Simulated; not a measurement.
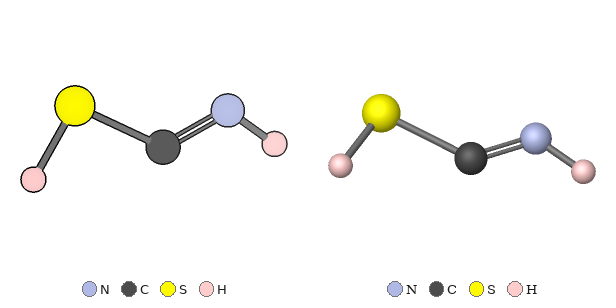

The same structure drawn twice, from different directions.

State: neutral, doublet. The geometry was computed by an optimisation with PBE0-D4/def2-TZVP. No frequency run is at hand to confirm it as a minimum.

What is the molecular formula?

Answer. CH2NS, 5 atoms: 1 carbon, 2 hydrogen, 1 nitrogen and 1 sulfur.

Give a SMILES string for it.

Answer. [H]/N=[C]/S

How many sets of symmetry-equivalent atoms are there?

Answer. 5: 1 N, 1 C, 1 S, 1 H, 1 H.

Give the symmetry (Schoenflies symbol).

Answer. Cs.

The PBE0-D4/def2-TZVP relaxation behind this (5 atoms in its input) needed 14 s on 2 threads (processor not recorded). The program was a development build.
